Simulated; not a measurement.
**Geometry relaxation, with input and output: N₄ (charge +1)**

N₄, charge +1, multiplicity 2, computed with UHF/6-31G*.

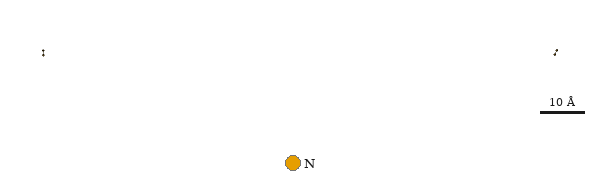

Fig. 1: The starting structure (ball-and-stick view, seen on its broad side). Bond lengths as drawn: N–N 1.12 Å.

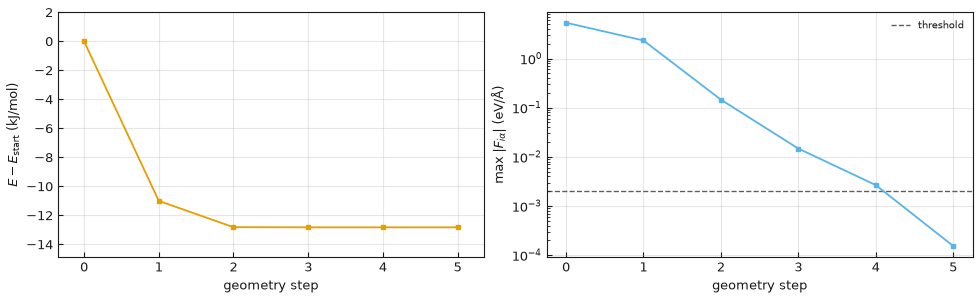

Fig. 2: Progress of the relaxation, step by step (the first geometry is step 0 here and step 1 in the log).

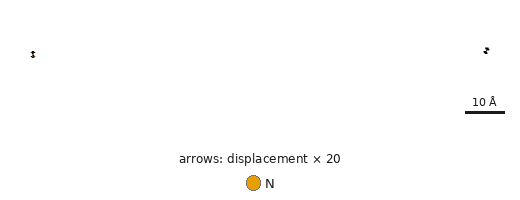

Fig. 3: The starting structure with the displacements as black arrows, magnified 20 times (ball-and-stick view, seen at a tilt). The two geometries are laid on each other by the best rigid fit. The largest moves after the best rigid fit, 0.019 Å, are those of N1 and N2. Among the contacts that change: N1–N2 1.116 → 1.078 Å, N3–N4 1.116 → 1.126 Å. Over 5 geometry steps the energy falls by 12.8 kJ/mol. The largest force component goes from 5.4 to 0.00015 eV/Å. (Atoms are counted from 1 in the order of the input.)

The input and output of the run follow.

**The input**
```yaml
crystal:
  periodic: [false, false, false]
  atoms:
    - { symbol: "N", position_ang: [-40.75047314, 35.6899718, -24.06295594] }
    - { symbol: "N", position_ang: [-41.32664087, 34.76342058, -24.2958273] }
    - { symbol: "N", position_ang: [41.55387959, -35.01316629, 24.17452212] }
    - { symbol: "N", position_ang: [40.52323442, -35.4402161, 24.18426112] }
magnetization:
  spin_polarized: true
  initial_magnetization: 1
total_charge: 1
basis:
  gaussian: { orbitals: "6-31G*" }
hamiltonian:
  xc: hf
relax:
  f_tol: 0.002
  max_steps: 150
```

Launched with:
```bash
dft run input.yaml --threads 2 --pin off --max-ram 5120MiB --backend cpu --events-out ev --progress --plain --runs-dir out
```

**Log**
```
The last accepted step is kept in [file] (removed where the run ends without a failure and the disk answers)
Engine: dft, aarch64-unknown-linux-gnu
Functional definition: HF
  exchange = exact_x
  correlation = 0
624 factors; integrals over basis functions are off by at most 1.9e-4 eV
mean field evaluation 1: about -5911.7592 eV, gradient 1.5e1 eV
mean field evaluation 2: about -5911.9429 eV, gradient 1.5e1 eV
mean field evaluation 4: about -5912.7574 eV, gradient 8.4e0 eV
mean field evaluation 8: about -5913.1371 eV, gradient 1.9e-1 eV
mean field evaluation 16: about -5913.1411 eV, gradient 6.2e-4 eV
mean field evaluation 32: about -5913.7000 eV, gradient 9.5e-6 eV
mean field evaluation 64: about -5913.6902 eV, gradient 3.2e-1 eV
mean field evaluation 96: about -5913.6181 eV, gradient 3.7e-1 eV
mean field evaluation 128: about -5913.5333 eV, gradient 2.1e0 eV
mean field evaluation 160: about -5913.6990 eV, gradient 7.6e-2 eV
mean field evaluation 192: about -5913.6266 eV, gradient 1.6e-1 eV
mean field evaluation 224: about -5913.7000 eV, gradient 1.4e-4 eV
mean field evaluation 256: about -5913.1230 eV, gradient 2.1e0 eV
mean field evaluation 288: about -5913.6995 eV, gradient 2.0e-1 eV
mean field evaluation 320: about -5913.6139 eV, gradient 1.2e-1 eV
mean field evaluation 352: about -5913.7000 eV, gradient 7.6e-9 eV
mean field evaluation 384: about -5911.6505 eV, gradient 1.5e1 eV
mean field evaluation 416: about -5913.6460 eV, gradient 2.3e-1 eV
mean field evaluation 448: about -5913.7000 eV, gradient 2.6e-6 eV
mean field evaluation 480: about -5913.6802 eV, gradient 2.9e-1 eV
mean field evaluation 512: about -5913.4610 eV, gradient 9.3e-1 eV
mean field evaluation 544: about -5913.6512 eV, gradient 7.0e-1 eV
mean field evaluation 576: about -5913.7000 eV, gradient 4.2e-5 eV
mean field evaluation 608: about -5913.3445 eV, gradient 2.8e0 eV
mean field evaluation 640: about -5913.1381 eV, gradient 7.4e-1 eV
mean field evaluation 672: about -5913.6787 eV, gradient 3.1e-1 eV
mean field -5913.69999144 eV, -217.3244662355 hartree, gradient 6.4e-7 eV, S^2 0.813562; 7 other end points of the search recorded, 0 dependent functions left out
the calculation of the forces begins
reference -5913.69999144 eV, -217.3244662355 hartree; 14, 13 occupied and 46, 47 virtual orbitals, 624 factors
relax step   1: F+E_penalty+E_count = -5913.69999144 eV  Δ(F+E_penalty+E_count) = +0.000e0 eV  max|allowed force component| = 5.353e0 eV/Å  Δτ_max = 0.0000 Å  (1567 SCF iters, accepted)
these checks for a lower state are left out or cut short: starts, cluster_reference, orbital_swaps, neighbouring_geometries, increment
624 factors; integrals over basis functions are off by at most 2.0e-4 eV
mean field evaluation 704: about -5913.8140 eV, gradient 4.4e-6 eV
mean field -5913.81397453 eV, -217.3286550368 hartree, gradient 6.2e-9 eV, S^2 0.808419; 1 other end points of the search recorded, 0 dependent functions left out
the calculation of the forces begins
reference -5913.81397453 eV, -217.3286550368 hartree; 14, 13 occupied and 46, 47 virtual orbitals, 624 factors
relax step   2: F+E_penalty+E_count = -5913.81397453 eV  Δ(F+E_penalty+E_count) = -1.140e-1 eV  max|allowed force component| = 2.330e0 eV/Å  Δτ_max = 0.0255 Å  (269 SCF iters, accepted)
these checks for a lower state are left out or cut short: starts, cluster_reference, orbital_swaps, neighbouring_geometries, increment
624 factors; integrals over basis functions are off by at most 2.0e-4 eV
mean field evaluation 736: about -5913.8328 eV, gradient 2.4e-5 eV
mean field -5913.83277877 eV, -217.3293460801 hartree, gradient 4.2e-9 eV, S^2 0.808924; 1 other end points of the search recorded, 0 dependent functions left out
the calculation of the forces begins
reference -5913.83277877 eV, -217.3293460801 hartree; 14, 13 occupied and 46, 47 virtual orbitals, 624 factors
relax step   3: F+E_penalty+E_count = -5913.83277877 eV  Δ(F+E_penalty+E_count) = -1.880e-2 eV  max|allowed force component| = 1.457e-1 eV/Å  Δτ_max = 0.0073 Å  (269 SCF iters, accepted)
these checks for a lower state are left out or cut short: starts, cluster_reference, orbital_swaps, neighbouring_geometries, increment
624 factors; integrals over basis functions are off by at most 2.0e-4 eV
mean field evaluation 768: about -5913.8329 eV, gradient 6.0e-4 eV
mean field -5913.83287625 eV, -217.3293496623 hartree, gradient 1.2e-8 eV, S^2 0.808714; 1 other end points of the search recorded, 0 dependent functions left out
the calculation of the forces begins
reference -5913.83287625 eV, -217.3293496623 hartree; 14, 13 occupied and 46, 47 virtual orbitals, 624 factors
relax step   4: F+E_penalty+E_count = -5913.83287625 eV  Δ(F+E_penalty+E_count) = -9.748e-5 eV  max|allowed force component| = 1.475e-2 eV/Å  Δτ_max = 0.0004 Å  (257 SCF iters, accepted)
these checks for a lower state are left out or cut short: starts, cluster_reference, orbital_swaps, neighbouring_geometries, increment
624 factors; integrals over basis functions are off by at most 2.0e-4 eV
mean field evaluation 800: about -5913.8329 eV, gradient 7.2e-5 eV
mean field -5913.83287726 eV, -217.3293496995 hartree, gradient 3.6e-9 eV, S^2 0.808664; 1 other end points of the search recorded, 0 dependent functions left out
the calculation of the forces begins
reference -5913.83287726 eV, -217.3293496995 hartree; 14, 13 occupied and 46, 47 virtual orbitals, 624 factors
relax step   5: F+E_penalty+E_count = -5913.83287726 eV  Δ(F+E_penalty+E_count) = -1.010e-6 eV  max|allowed force component| = 2.665e-3 eV/Å  Δτ_max = 0.0001 Å  (255 SCF iters, accepted)
these checks for a lower state are left out or cut short: starts, cluster_reference, orbital_swaps, neighbouring_geometries, increment
624 factors; integrals over basis functions are off by at most 2.0e-4 eV
mean field evaluation 832: about -5913.8329 eV, gradient 1.5e-3 eV
mean field -5913.83287730 eV, -217.3293497008 hartree, gradient 4.6e-6 eV, S^2 0.808653; 1 other end points of the search recorded, 0 dependent functions left out
the calculation of the forces begins
reference -5913.83287730 eV, -217.3293497008 hartree; 14, 13 occupied and 46, 47 virtual orbitals, 624 factors
relax step   6: F+E_penalty+E_count = -5913.83287730 eV  Δ(F+E_penalty+E_count) = -3.770e-8 eV  max|allowed force component| = 1.538e-4 eV/Å  Δτ_max = 0.0000 Å  (188 SCF iters, accepted)
624 factors; integrals over basis functions are off by at most 2.0e-4 eV
mean field evaluation 864: about -5913.1488 eV, gradient 3.5e0 eV
mean field evaluation 896: about -5913.8320 eV, gradient 5.7e-2 eV
mean field evaluation 928: about -5913.8152 eV, gradient 6.0e-1 eV
mean field evaluation 960: about -5913.7930 eV, gradient 1.8e-1 eV
mean field evaluation 992: about -5913.4642 eV, gradient 2.4e0 eV
mean field evaluation 1024: about -5913.6334 eV, gradient 7.8e-1 eV
mean field evaluation 1056: about -5913.5617 eV, gradient 2.0e0 eV
mean field evaluation 1088: about -5913.8329 eV, gradient 3.7e-4 eV
mean field evaluation 1120: about -5913.4188 eV, gradient 2.8e0 eV
mean field evaluation 1152: about -5913.7686 eV, gradient 4.9e-2 eV
mean field evaluation 1184: about -5912.8507 eV, gradient 5.6e0 eV
mean field evaluation 1216: about -5913.3949 eV, gradient 1.4e0 eV
mean field -5913.83287730 eV, -217.3293497008 hartree, gradient 4.6e-6 eV, S^2 0.808653; 8 other end points of the search recorded, 0 dependent functions left out
the calculation of the forces begins
reference -5913.83287730 eV, -217.3293497008 hartree; 14, 13 occupied and 46, 47 virtual orbitals, 624 factors
Total energy: -5913.83287730 eV, -217.3293497008 hartree
Atom 0 at   -40.760102    35.674489   -24.066848 Å, force     0.000095     0.000154     0.000038 eV/Å
Atom 1 at   -41.317013    34.778904   -24.291936 Å, force    -0.000095    -0.000154    -0.000038 eV/Å
Atom 2 at    41.558860   -35.011103    24.174475 Å, force     0.000049     0.000020    -0.000000 eV/Å
Atom 3 at    40.518255   -35.442280    24.184308 Å, force    -0.000049    -0.000020     0.000000 eV/Å
Dipole moment:    41.094177   -35.359543    24.242614 e Å
```

**Trajectory as extended XYZ (Å, eV, eV/Å), 6 frames, from step=1 to step=6**
```
4
Properties=species:S:1:pos:R:3:forces:R:3 step=1 energy=-5913.69999
N   -40.7505   35.6900  -24.0630   -3.3287  -5.3530  -1.3454
N   -41.3266   34.7634  -24.2958    3.3287   5.3530   1.3454
N    41.5539  -35.0132   24.1745    1.3154   0.5451  -0.0124
N    40.5232  -35.4402   24.1843   -1.3154  -0.5451   0.0124
4
Properties=species:S:1:pos:R:3:forces:R:3 step=2 energy=-5913.81398
N   -40.7636   35.6688  -24.0683    1.4487   2.3297   0.5855
N   -41.3135   34.7846  -24.2905   -1.4487  -2.3297  -0.5855
N    41.5591  -35.0110   24.1745   -0.0559  -0.0232   0.0005
N    40.5180  -35.4424   24.1843    0.0559   0.0232  -0.0005
4
Properties=species:S:1:pos:R:3:forces:R:3 step=3 energy=-5913.83278
N   -40.7599   35.6749  -24.0668   -0.0906  -0.1457  -0.0366
N   -41.3172   34.7785  -24.2920    0.0906   0.1457   0.0366
N    41.5586  -35.0112   24.1745    0.0654   0.0271  -0.0006
N    40.5185  -35.4422   24.1843   -0.0654  -0.0271   0.0006
4
Properties=species:S:1:pos:R:3:forces:R:3 step=4 energy=-5913.83288
N   -40.7601   35.6745  -24.0668   -0.0022  -0.0036  -0.0009
N   -41.3170   34.7789  -24.2919    0.0022   0.0036   0.0009
N    41.5588  -35.0111   24.1745    0.0147   0.0061  -0.0001
N    40.5183  -35.4423   24.1843   -0.0147  -0.0061   0.0001
4
Properties=species:S:1:pos:R:3:forces:R:3 step=5 energy=-5913.83288
N   -40.7601   35.6745  -24.0668    0.0007   0.0012   0.0003
N   -41.3170   34.7789  -24.2919   -0.0007  -0.0012  -0.0003
N    41.5588  -35.0111   24.1745    0.0027   0.0011   0.0000
N    40.5183  -35.4423   24.1843   -0.0027  -0.0011   0.0000
4
Properties=species:S:1:pos:R:3:forces:R:3 step=6 energy=-5913.83288
N   -40.7601   35.6745  -24.0668    0.0001   0.0002   0.0000
N   -41.3170   34.7789  -24.2919   -0.0001  -0.0002   0.0000
N    41.5589  -35.0111   24.1745    0.0000   0.0000   0.0000
N    40.5183  -35.4423   24.1843    0.0000   0.0000   0.0000
```

**Results in brief**

```json
{"quantity": "outcome", "value": "converged"}
{"quantity": "total energy", "value": "−5913.8329 eV"}
{"quantity": "⟨S²⟩", "value": "0.809"}
{"quantity": "SCF solution under orbital rotations", "value": "stable"}
{"quantity": "largest force (length of the vector) at the end", "value": "under 0.001 eV/Å"}
{"quantity": "hardware", "value": "2 threads of Arm Neoverse V2, 24 GiB of memory available, shared host"}
{"quantity": "wall time", "value": "9.2 s (CPU time 16 s)"}
{"quantity": "peak memory", "value": "0.12 GiB"}
```
